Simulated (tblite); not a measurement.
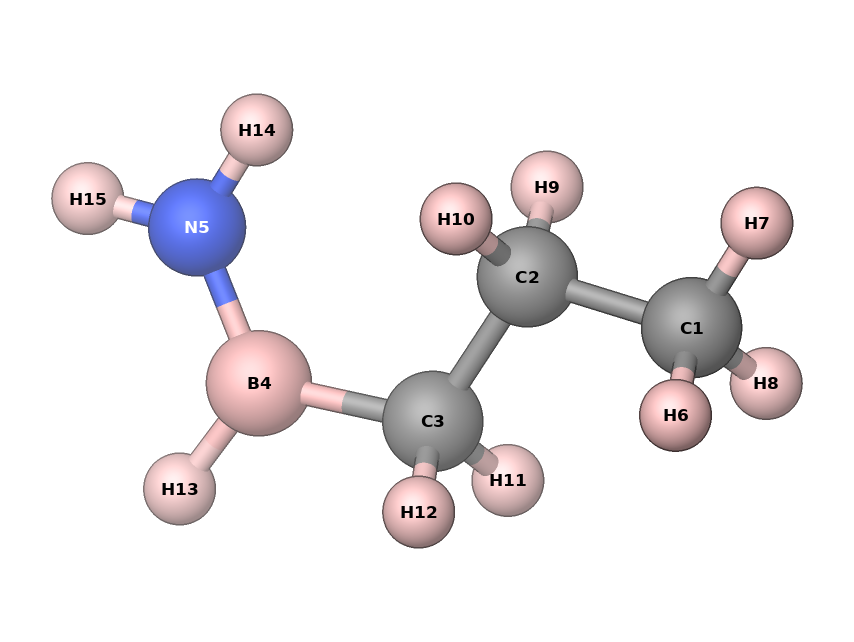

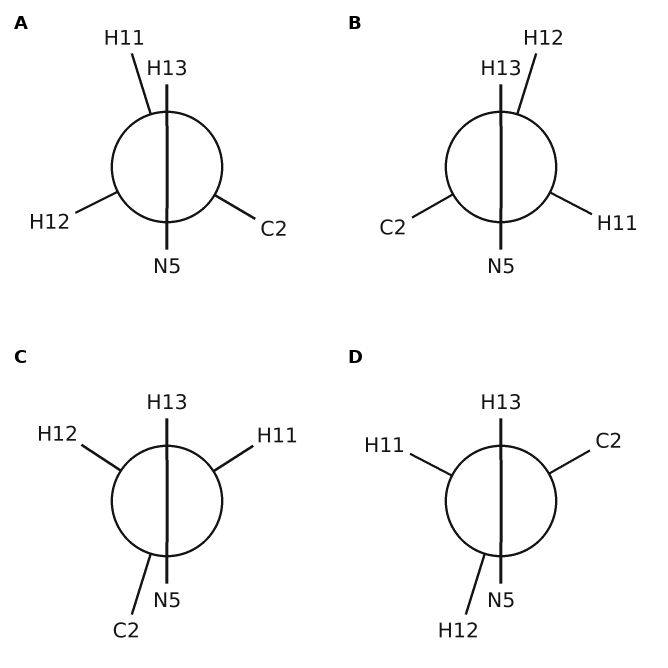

Atoms fade into the background with distance from the viewer. Bonds that would overlap in a projection are set slightly apart. The computed structure is the end point of a GFN2-xTB optimisation. A GFN2-xTB frequency run at this geometry shows a minimum.

Which Newman projection shows the view along B4–C3, with B4 in front?

Answer. C. The torsion angle N5–B4–C3–C2 is 0°, synperiplanar (eclipsed).

Cost: the GFN2-xTB harmonic vibrations run behind this (15 atoms in its input) took 0.47 s (wall time) on one thread of Arm Neoverse N1, with a peak memory of 0.18 GiB. The host was shared, so the time is rough.
